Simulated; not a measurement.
# SnO2 monolayer (2H): a soft mode frozen in, part 2 of 3

Wanted: the energy along a soft mode of SnO2 monolayer (2H) and the structure at the end.

DFT PBE, scalar-relativistic, plane waves, PAW.

So far, highest frequency on the path or at a solved wavevector (cm⁻¹): step 2 (response at finite wavevector) 619. Also lowest frequency on the path (cm⁻¹): step 2 -74.8.

## 6. Relaxing from the distorted cell

Starting from the lowest point found, all atoms and the cell are let go, so that strain and other modes of the same symmetry can join in.

Input file input.yaml:

```yaml
crystal:
  lattice:
    - [3.1019443762, 0.0, 0.0]
    - [-1.5509721881, 2.6863626309, 0.0]
    - [0.0, 0.0, 28.7]
  atoms:
    - { symbol: Sn, position: [0.3333333333, 0.6666666667, 0.3484320557] }
    - { symbol: O, position: [0.6815566892, 0.3631133783, 0.3913020119] }
    - { symbol: O, position: [0.6517766442, 0.3035532883, 0.3055620995] }
  periodic: [true, true, false]
kpoints:
  mp_grid: { grid: [12, 12, 1] }
hamiltonian:
  xc: pbe
scf:
  occupations: { method: fixed }
output:
  forces: true
  stress: true
  eigenvalues: true
relax:
  adjacent_minimum: "off"
  f_tol: 0.002
  max_steps: 120
  cell: { stress_2d_tol: 0.005 }
```

On the command line:

```console
$ dft run input.yaml --threads 4 --pin off --max-ram 14336MiB --backend cpu --events-out ev --progress --plain --runs-dir out
```

Numbers of over 12 decimals in the logs are rounded to 6 here.

The program printed:

```text
[...]
Crystal: 3 atoms, lattice volume = 239.156 Å³
Basis set: ecut = 420 eV, 4631 PW (Γ), exchange–correlation on 48×48×384 points (8 copies of the dense FFT grid, shifted against one another)
Bands: 17, of which v1, the nominal top of the filled ones, is band 13 counted from 1 (12 counted from 0)
Symmetry: 2 space group operations
[...]
k-points: 43 of 144 (time reversal used)
[...]
SCF iter   1: F=—  HF=-7157.064378 eV  |F-HF|=—  |Δ(HF+E_count)|=         —  Δρ=2.44e-3  dr2=1.02e-2  ethr=1.77e-3  ⟨swp⟩=7.6  Hψ=4689  notcnv=0  defer=86
[...]
SCF iter  12: F=-7157.061925 eV  HF=-7157.061925 eV  |F-HF|=2.18e-11  |Δ(HF+E_count)|=  7.64e-11  Δρ=1.08e-7  dr2=3.89e-11  ethr=1.00e-12  ⟨swp⟩=2.8  Hψ=2848  notcnv=0
SCF 1 converged in 12 iterations: F = -7157.061925 eV  dr2 = 3.89e-11
[...]
relax step   1: F+E_penalty+E_count = -7157.06192450 eV  Δ(F+E_penalty+E_count) = +0.000e0 eV  max|allowed force component| = 1.031e-1 eV/Å  Δτ_max = 0.0000 Å  P = +0.311 N/m  Ω = 239.156 Å³  fix = [c, alpha, beta]  reactions: c +0.000 N/m; alpha +0.000 N/m/rad  (12 SCF iters, dr2 threshold 1.00e-7 eV, accepted)
Crystal: 3 atoms, lattice volume = 240.333 Å³
Basis set: ecut = 420 eV, 4635 PW (Γ), exchange–correlation on 48×48×384 points (8 copies of the dense FFT grid, shifted against one another)
[...]
iter 1 solved again at ethr=5.84e-7 eV; its pass at ethr=3.10e-3 eV (dr2=1.52e-4 eV) is discarded
[...]
SCF iter   6: F=-7157.061333 eV  HF=-7157.061333 eV  |F-HF|=6.41e-9  |Δ(HF+E_count)|=   5.69e-8  Δρ=4.40e-6  dr2=1.48e-8  ethr=1.15e-9  ⟨swp⟩=17.2  Hψ=6522  notcnv=0
SCF 2 converged in 6 iterations: F = -7157.061333 eV  dr2 = 1.48e-8
relax step   2: F+E_penalty+E_count = -7157.06133267 eV  Δ(F+E_penalty+E_count) = +5.918e-4 eV  max|allowed force component| = 7.698e-2 eV/Å  Δτ_max = 0.0053 Å  P = -0.142 N/m  Ω = 240.333 Å³  energy of the carried Pulay correction = -9.739e-4 eV  fix = [c, alpha, beta]  reactions: c -0.000 N/m; alpha -0.000 N/m/rad  (6 SCF iters, dr2 threshold 3.00e-7 eV, accepted)
Crystal: 3 atoms, lattice volume = 240.170 Å³
Basis set: ecut = 420 eV, 4643 PW (Γ), exchange–correlation on 48×48×384 points (8 copies of the dense FFT grid, shifted against one another)
[...]
SCF iter   6: F=-7157.062109 eV  HF=-7157.062109 eV  |F-HF|=1.52e-8  |Δ(HF+E_count)|=   2.20e-7  Δρ=5.71e-6  dr2=4.97e-8  ethr=1.15e-9  ⟨swp⟩=17.4  Hψ=6793  notcnv=0
SCF 3 converged in 6 iterations: F = -7157.062109 eV  dr2 = 4.97e-8
relax step   3: F+E_penalty+E_count = -7157.06210911 eV  Δ(F+E_penalty+E_count) = -7.764e-4 eV  max|allowed force component| = 4.405e-2 eV/Å  Δτ_max = 0.0050 Å  P = -0.104 N/m  Ω = 240.170 Å³  energy of the carried Pulay correction = -8.394e-4 eV  fix = [c, alpha, beta]  reactions: c -0.000 N/m; alpha +0.000 N/m/rad  (6 SCF iters, dr2 threshold 3.00e-7 eV, accepted)
[... from here on, the SCF cycles and remarks between the steps are left out ...]
relax step   4: F+E_penalty+E_count = -7157.06379063 eV  Δ(F+E_penalty+E_count) = -1.682e-3 eV  max|allowed force component| = 7.128e-2 eV/Å  Δτ_max = 0.0261 Å  P = +0.189 N/m  Ω = 239.982 Å³  energy of the carried Pulay correction = -6.840e-4 eV  fix = [c, alpha, beta]  reactions: c +0.000 N/m; alpha -0.000 N/m/rad  (9 SCF iters, dr2 threshold 1.21e-7 eV, accepted)
relax step   5: F+E_penalty+E_count = -7157.09088866 eV  Δ(F+E_penalty+E_count) = -2.710e-2 eV  max|allowed force component| = 2.313e-1 eV/Å  Δτ_max = 0.1705 Å  P = +2.237 N/m  Ω = 240.591 Å³  energy of the carried Pulay correction = -1.187e-3 eV  fix = [c, alpha, beta]  reactions: c +0.000 N/m; alpha -0.000 N/m/rad  (11 SCF iters, dr2 threshold 3.00e-7 eV, accepted)
relax step   6: F+E_penalty+E_count = -7157.19590070 eV  Δ(F+E_penalty+E_count) = -1.050e-1 eV  max|allowed force component| = 9.251e-1 eV/Å  Δτ_max = 0.1953 Å  P = +3.633 N/m  Ω = 244.997 Å³  energy of the carried Pulay correction = -4.787e-3 eV  fix = [c, alpha, beta]  reactions: c +0.000 N/m; alpha -0.000 N/m/rad  (11 SCF iters, dr2 threshold 3.00e-7 eV, accepted)
relax step   7: F+E_penalty+E_count = -7157.40246724 eV  Δ(F+E_penalty+E_count) = -2.066e-1 eV  max|allowed force component| = 1.629e0 eV/Å  Δτ_max = 0.1962 Å  P = +3.002 N/m  Ω = 251.709 Å³  energy of the carried Pulay correction = -1.015e-2 eV  fix = [c, alpha, beta]  reactions: c +0.000 N/m; alpha +0.000 N/m/rad  (9 SCF iters, dr2 threshold 3.00e-7 eV, accepted)
relax step   8: F+E_penalty+E_count = -7157.65620028 eV  Δ(F+E_penalty+E_count) = -2.537e-1 eV  max|allowed force component| = 1.880e0 eV/Å  Δτ_max = 0.1959 Å  P = +0.715 N/m  Ω = 258.042 Å³  energy of the carried Pulay correction = -1.507e-2 eV  fix = [c, alpha, beta]  reactions: c +0.000 N/m; alpha -0.000 N/m/rad  (9 SCF iters, dr2 threshold 3.00e-7 eV, accepted)
relax step   9: F+E_penalty+E_count = -7158.08708123 eV  Δ(F+E_penalty+E_count) = -4.309e-1 eV  max|allowed force component| = 1.532e0 eV/Å  Δτ_max = 0.1978 Å  P = -3.556 N/m  Ω = 264.978 Å³  energy of the carried Pulay correction = -2.033e-2 eV  fix = [c, alpha, beta]  reactions: c -0.000 N/m; alpha +0.000 N/m/rad  (9 SCF iters, dr2 threshold 3.00e-7 eV, accepted)
relax step  10: F+E_penalty+E_count = -7158.48190844 eV  Δ(F+E_penalty+E_count) = -3.948e-1 eV  max|allowed force component| = 4.386e-1 eV/Å  Δτ_max = 0.1641 Å  P = -0.115 N/m  Ω = 255.712 Å³  energy of the carried Pulay correction = -1.328e-2 eV  fix = [c, alpha, beta]  reactions: c +0.000 N/m; alpha +0.000 N/m/rad  (9 SCF iters, dr2 threshold 3.00e-7 eV, accepted)
relax step  11: F+E_penalty+E_count = -7158.49801944 eV  Δ(F+E_penalty+E_count) = -1.611e-2 eV  max|allowed force component| = 3.507e-2 eV/Å  Δτ_max = 0.0319 Å  P = -0.115 N/m  Ω = 257.723 Å³  energy of the carried Pulay correction = -1.483e-2 eV  fix = [c, alpha, beta]  reactions: c -0.000 N/m; alpha +0.000 N/m/rad  (8 SCF iters, dr2 threshold 3.00e-7 eV, accepted)
relax step  12: F+E_penalty+E_count = -7158.49817600 eV  Δ(F+E_penalty+E_count) = -1.566e-4 eV  max|allowed force component| = 1.388e-3 eV/Å  Δτ_max = 0.0022 Å  P = -0.016 N/m  Ω = 257.656 Å³  energy of the carried Pulay correction = -1.478e-2 eV  fix = [c, alpha, beta]  reactions: c -0.000 N/m; alpha +0.000 N/m/rad  (6 SCF iters, dr2 threshold 7.69e-8 eV, accepted)
relax step  13: F+E_penalty+E_count = -7158.49820190 eV  Δ(F+E_penalty+E_count) = -2.590e-5 eV  max|allowed force component| = 9.798e-5 eV/Å  Δτ_max = 0.0001 Å  P = -0.001 N/m  Ω = 257.623 Å³  energy of the carried Pulay correction = -1.475e-2 eV  fix = [c, alpha, beta]  reactions: c -0.000 N/m; alpha +0.000 N/m/rad  (6 SCF iters, dr2 threshold 5.14e-10 eV, accepted)
relax step  14: F+E_penalty+E_count = -7158.52084912 eV  Δ(F+E_penalty+E_count) = -2.265e-2 eV  max|allowed force component| = 1.533e-3 eV/Å  Δτ_max = 0.0000 Å  P = +0.417 N/m  Ω = 257.623 Å³  fix = [c, alpha, beta]  reactions: c +0.000 N/m; alpha -0.000 N/m/rad  stress off target by 4.17e-1 N/m on what of the cell is left free  SCF on the basis re-selected at this cell (its energy is not comparable with the rows above)  (10 SCF iters)
relax step  15: F+E_penalty+E_count = -7158.52050302 eV  Δ(F+E_penalty+E_count) = +3.461e-4 eV  max|allowed force component| = 8.254e-4 eV/Å  Δτ_max = 0.0032 Å  P = +0.024 N/m  Ω = 258.792 Å³  energy of the carried Pulay correction = -8.979e-4 eV  fix = [c, alpha, beta]  reactions: c +0.000 N/m; alpha -0.000 N/m/rad  (5 SCF iters, dr2 threshold 2.80e-7 eV, accepted)
relax step  16: F+E_penalty+E_count = -7158.52045338 eV  Δ(F+E_penalty+E_count) = +4.963e-5 eV  max|allowed force component| = 2.180e-4 eV/Å  Δτ_max = 0.0001 Å  P = -0.000 N/m  Ω = 258.859 Å³  energy of the carried Pulay correction = -9.493e-4 eV  fix = [c, alpha, beta]  reactions: c -0.000 N/m; alpha +0.000 N/m/rad  (6 SCF iters, dr2 threshold 9.18e-10 eV, accepted)
relax step  17: F+E_penalty+E_count = -7158.52138662 eV  Δ(F+E_penalty+E_count) = -9.332e-4 eV  max|allowed force component| = 2.044e-4 eV/Å  Δτ_max = 0.0000 Å  P = +0.018 N/m  Ω = 258.859 Å³  fix = [c, alpha, beta]  reactions: c +0.000 N/m; alpha -0.000 N/m/rad  stress off target by 1.76e-2 N/m on what of the cell is left free  SCF on the basis re-selected at this cell (its energy is not comparable with the rows above)  (9 SCF iters)
relax step  18: F+E_penalty+E_count = -7158.52134773 eV  Δ(F+E_penalty+E_count) = +3.889e-5 eV  max|allowed force component| = 3.973e-5 eV/Å  Δτ_max = 0.0002 Å  P = +0.001 N/m  Ω = 258.911 Å³  energy of the carried Pulay correction = -3.996e-5 eV  fix = [c, alpha, beta]  reactions: c +0.000 N/m; alpha -0.000 N/m/rad  (6 SCF iters, dr2 threshold 5.01e-10 eV, accepted)
[...]
SCF iter   1: F=—  HF=-7158.521359 eV  |F-HF|=—  |Δ(HF+E_count)|=         —  Δρ=7.99e-7  dr2=9.61e-10  ethr=1.10e-7  ⟨swp⟩=7.0  Hψ=8237  notcnv=0  defer=86
eigensolver tolerance schedule: the retry pair's looser diagonalisation over-reported the residual by 29794.78 of it (diagonalisation noise at an unbounded share of the residual, at the tolerance the schedule requests for it); recorded, not acted on — ethr = c·dr2/N_el stays at c = 1.0e-1
[...]
SCF iter   2: F=—  HF=-7158.521372 eV  |F-HF|=—  |Δ(HF+E_count)|=   1.31e-5  Δρ=7.73e-7  dr2=2.13e-9  ethr=3.70e-12  ⟨swp⟩=7.5  Hψ=3373  notcnv=0  defer=86
[...]
SCF iter   8: F=-7158.521372 eV  HF=-7158.521372 eV  |F-HF|=1.73e-11  |Δ(HF+E_count)|=  7.28e-12  Δρ=4.75e-9  dr2=5.37e-14  ethr=1.00e-12  ⟨swp⟩=24.1  Hψ=7011  notcnv=0
SCF 19 converged in 8 iterations: F = -7158.521372 eV  dr2 = 5.37e-14
relax step  19: F+E_penalty+E_count = -7158.52137215 eV  Δ(F+E_penalty+E_count) = -2.442e-5 eV  max|allowed force component| = 4.273e-5 eV/Å  Δτ_max = 0.0000 Å  P = +0.001 N/m  Ω = 258.911 Å³  fix = [c, alpha, beta]  reactions: c +0.000 N/m; alpha -0.000 N/m/rad  stress off target by 1.35e-3 N/m on what of the cell is left free  SCF on the basis re-selected at this cell (its energy is not comparable with the rows above)  (8 SCF iters)
[...]
SCF converged after 8 iterations
Free energy (F): -7158.521372 eV
[...]
Internal energy: -7158.521372 eV  (E = F + TS)
E sigma→0 (E₀):  -7158.521372 eV
Fermi energy:    -8.318885 eV
[...]
--- Forces (eV/Å), atoms counted from 1 ---
  atom   1  Sn    -0.00000000    -0.00000830    -0.00004275
  atom   2  O     -0.00000000     0.00000220     0.00000158
  atom   3  O      0.00000000     0.00000610     0.00004111
  max |Σ_I F_I| component: 6.13e-8 eV/Å
--- 2D stress c σ (N/m, compression-positive) ---
        0.001353       0.000000      -0.000000
        0.000000       0.001350       0.000000
       -0.000000       0.000000       0.000000
  P = ½ c Tr σ = 0.0014 N/m
--- Band table (eV; the first three rows and the last of 43) ---
  k-point 0: bands = [... 9 lower, -9.4747, -9.0394, -9.0394, -8.8763, -5.7053, -2.5648, -0.2260, -0.2141]
  k-point 1: bands = [... 9 lower, -9.6670, -9.2611, -8.9461, -8.6733, -5.3590, -2.3170, -0.1226, -0.0758]
  k-point 2: bands = [... 9 lower, -10.0459, -9.4670, -8.8300, -8.5450, -4.5768, -1.7379, 0.1481, 0.3403]
  k-point 42: bands = [... 9 lower, -11.3945, -10.2058, -8.7563, -8.3189, -2.4238, 0.6906, 0.9577, 3.0105]
--- Relaxed structure (16 steps of the walk, 16 accepted, 3 SCFs on fresh bases) ---
  F+E_penalty+E_count = -7158.52137215 eV   max|allowed force component| = 4.273e-5 eV/Å   (the final SCF, on the basis selected at the relaxed cell)
  cell:  # Å, volume = 258.9107 Å³
    - [3.227518, 0.0, 0]
    - [-1.613759, 2.795113, 0]
    - [0, 0, 28.7]
  atoms:
    - { symbol: Sn, position: [0.222222, 0.444445, 0.348432] }
    - { symbol: O, position: [0.888889, 0.777778, 0.383682] }
    - { symbol: O, position: [0.555555, 0.111111, 0.313182] }
```

It took 1.9 min on 4 threads of Arm Neoverse V1, shared host; peak memory 0.61 GiB; 7.6 min of CPU time.

The steps of the relaxation:

```
step  energy less that of the first step (eV)  largest force component (eV/Å)  volume (Å³)
   1                                   0.0000                          0.1031       239.16
   2                                   0.0006                          0.0770       240.33
   3                                  -0.0002                          0.0441       240.17
   4                                  -0.0019                          0.0713       239.98
   5                                  -0.0290                          0.2313       240.59
   6                                  -0.1340                          0.9251       245.00
   7                                  -0.3405                          1.6291       251.71
   8                                  -0.5943                          1.8800       258.04
   9                                  -1.0252                          1.5322       264.98
  10                                  -1.4200                          0.4386       255.71
  11                                  -1.4361                          0.0351       257.72
  12                                  -1.4363                          0.0014       257.66
  13                                  -1.4363                          0.0001       257.62
 14*                                  -1.4589                          0.0015       257.62
  15                                  -1.4586                          0.0008       258.79
  16                                  -1.4585                          0.0002       258.86
 17*                                  -1.4595                          0.0002       258.86
  18                                  -1.4594                          0.0000       258.91
 19*                                  -1.4594                          0.0000       258.91
```

Relaxation steps marked * repeat the geometry before them on a plane-wave basis chosen anew for their cell, so energy and pressure can jump there.

The run keeps the 2 symmetry operations that it works with, so distortions that break them were not tested.

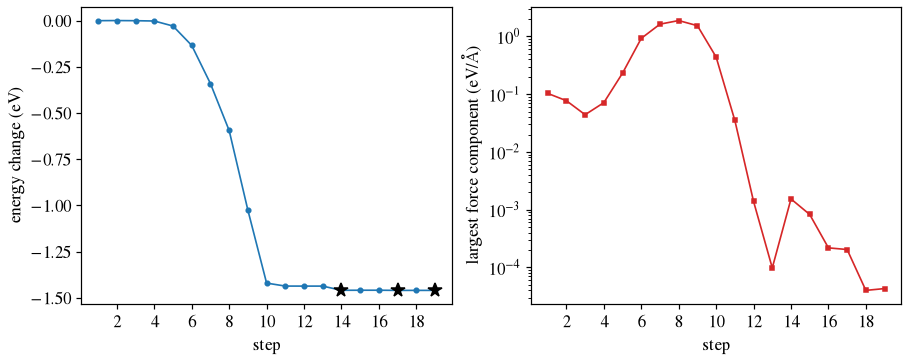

Energy and largest force along the relaxation. Stars mark steps on a basis chosen anew.

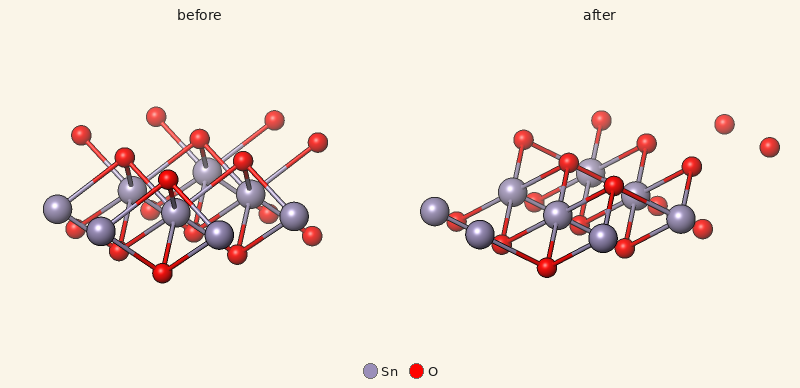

Before and after, at one scale. Bonds to atoms that aren't drawn are left out.

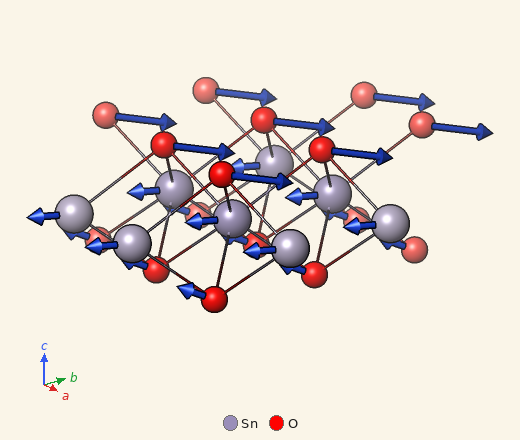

Displacements in the relaxation, exaggerated, measured against the changing cell; the longest in the cell stands for 1.18 Å. 2×2×1 cells are drawn. Some periodic images of atoms are drawn too.

| cell as run | before | after | change |
| --- | --- | --- | --- |
| a (Å) | 3.102 | 3.228 | +4.0 % |
| b (Å) | 3.102 | 3.228 | +4.0 % |

The atoms that moved most (Å, along periodic axes as changes of fractional coordinates times the final cell, across vacuum about the mean position):

```
atom     dx      dy      dz  length
  O2  0.000   1.159  -0.219   1.179
 Sn1  0.000  -0.621   0.000   0.621
  O3  0.000  -0.538   0.219   0.581
```

Final coordinates:

```xyz
3
Lattice="3.2275 0.0000 0.0000 -1.6138 2.7951 0.0000 0.0000 0.0000 28.7000" Properties=species:S:1:pos:R:3
Sn    0.0000    1.2423   10.0000
O     1.6138    2.1740   11.0117
O     1.6138    0.3106    8.9883
```

This step gave:

- gap on the k-mesh: 2.614 eV
- area per atom: 3.007 Å²

The distorted start has space group Cm; the relaxation ends in P-3m1.

## 7. The new phase in its own primitive cell

The relaxed structure is symmetrised, reduced to its primitive cell and relaxed tightly, as its phonons need.

Input file input.yaml:

```yaml
crystal:
  lattice:
    - [3.2275183717, 0.0, 0.0]
    - [-1.6137591859, 2.7951129891, 0.0]
    - [0.0, 0.0, 28.7]
  atoms:
    - { symbol: Sn, position: [0.2222222962, 0.4444445924, 0.3484320947] }
    - { symbol: O, position: [0.8888888839, 0.7777777678, 0.3836822174] }
    - { symbol: O, position: [0.5555554866, 0.1111109731, 0.313181855] }
  periodic: [true, true, false]
kpoints:
  mp_grid: { grid: [9, 9, 1] }
hamiltonian:
  xc: pbe
scf:
  occupations: { method: fixed }
output:
  forces: true
  stress: true
  eigenvalues: true
relax:
  adjacent_minimum: "off"
  f_tol: 0.001
  max_steps: 60
  cell: { stress_2d_tol: 0.002 }
```

The program printed:

```text
[...]
--- Relaxed structure (1 steps of the walk, 1 accepted, 1 SCFs on fresh bases) ---
[...]
cell:  # Å, volume = 258.9107 Å³
    - [3.227518, 2.8867492534667533e-11, 0.0]
    - [-1.613759, 2.795113, 0.0]
    - [0.0, 0.0, 28.7]
  atoms:
    - { symbol: Sn, position: [0.222222, 0.444444, 0.348432] }
    - { symbol: O, position: [0.888889, 0.777778, 0.383682] }
    - { symbol: O, position: [0.555556, 0.1111111111, 0.313182] }
[key lines of the parts left out:]
SCF converged after 10 iterations
Free energy (F): -7158.521395 eV
Fermi energy:    -8.325069 eV
P = ½ c Tr σ = 0.0017 N/m
```

Elapsed: 3.2 s, on 4 threads; peak memory 0.54 GiB; 12 s of CPU time.

Little changed from the start: no atom moved by 0.005 Å and no cell edge by 0.1 %.

This step gave:

```
gap on the k-mesh  : 2.620 eV
direct gap on mesh : 3.171 eV
```

The largest force component left is 0.074 meV/Å, within the tolerances set.

(Part 2 of 3 ends here.)

[Logs are printed without paths, hosts, clocks, repeated set-up lines and the standing remarks that a program may print on its own settings, such as how far it seeks lower states.]

[Hosts, paths, dates, database ids (printed as entryN), source tags and the programs' standing remarks are cut or masked in the printed files.]
